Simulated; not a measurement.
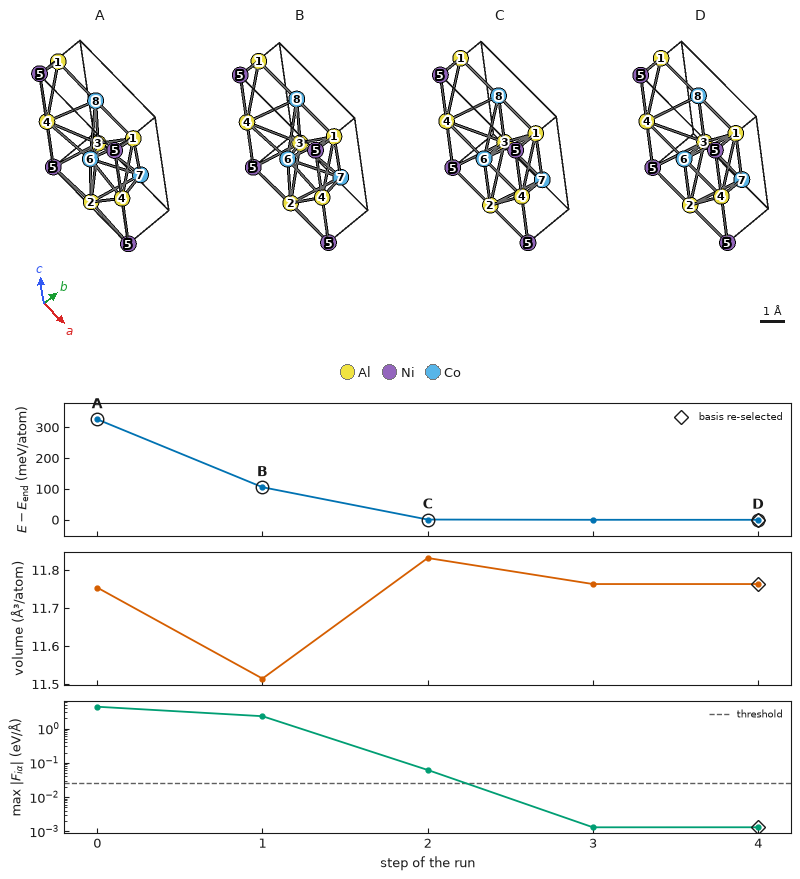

Frames of a relaxation of solid Al$_{4}$Co$_{3}$Ni (a generated structure, set up in P1) (coarse preliminary run), marked on the history of the run. The picture is a ball-and-stick view of the cell of the calculation, seen slightly off an axis.

These are results of DFT PBE, scalar-relativistic, plane waves, PAW, not measurements. Settings: plane-wave cutoff 420 eV; k-point mesh 6 × 6 × 6; occupations gaussian; smearing width 0.2 eV; collinear spin; cell and atoms relaxed; force threshold 0.025 eV/Å; at most 60 steps.

Q: Describe the path.

A: Co6 moves most relative to the cell: 0.30 Å roughly along [−3 −3 −2]. By element the largest moves are Co 0.30 Å, Al 0.28 Å, Ni 0.06 Å. The drawn cell changes as follows: a 5.010 → 4.965 Å (−0.9 %), b 4.951 → 4.962 Å (+0.2 %), c 4.989 → 4.965 Å (−0.5 %), α 109.4° → 109.7°, β 111.2° → 109.4°, γ 108.8° → 109.3°; the volume changes by +0.1 %. Some distances before and after: Al1–Co6 2.085 → 2.481 Å, Al1–Co6 (another image) 2.839 → 2.481 Å, Al2–Al3 3.190 → 2.856 Å, Al3–Al4 2.563 → 2.873 Å. Within 0.06 Å the space group is P1 at the start and Im-3m at the end; at a tighter tolerance it can be lower. The energy falls by 326 meV per atom in 3 accepted moves (4 points after the start). The largest force component goes from 4.3 to 0.0013 eV/Å. Pressure: 12.77 GPa at the start and −0.06 GPa at the end. At 1 point the geometry stayed and the basis and grid were re-selected for the new cell (energy shift of less than 0.05 meV per atom at most each time). Energy changes below include the shifts from bases selected anew. From step 0 to 1: Co6 moves most (0.13 Å), volume −2.0 %, energy −220 meV per atom. From step 1 to 2: Al and Co atoms move most (0.17 Å), volume +2.8 %, energy −105 meV per atom. From step 2 to 4: volume −0.6 %, energy −0.8 meV per atom.

| step | E − E(0), meV/atom | largest force component, eV/Å | pressure, GPa | volume, Å³/atom | note |
| --- | --- | --- | --- | --- | --- |
| 0 | 0.00 | 4.3381 | 12.77 | 11.754 |  |
| 1 | -220.35 | 2.2956 | 7.79 | 11.515 |  |
| 2 | -325.37 | 0.0620 | -1.02 | 11.832 |  |
| 3 | -326.14 | 0.0013 | -0.06 | 11.763 |  |
| 4 | -326.18 | 0.0013 | -0.06 | 11.763 | same geometry, new basis |

Timing: the PBE cell relaxation behind this (8 atoms in its input) took 5.6 min of wall time on 4 threads of Arm Neoverse V2, with a peak memory of 0.97 GiB. The command was `dft run input.yaml --threads 4 --pin off --max-ram 8192MiB --backend cpu --events-out ev --progress --plain --runs-dir out`. The host was shared, so the time is rough. The program was a development build.
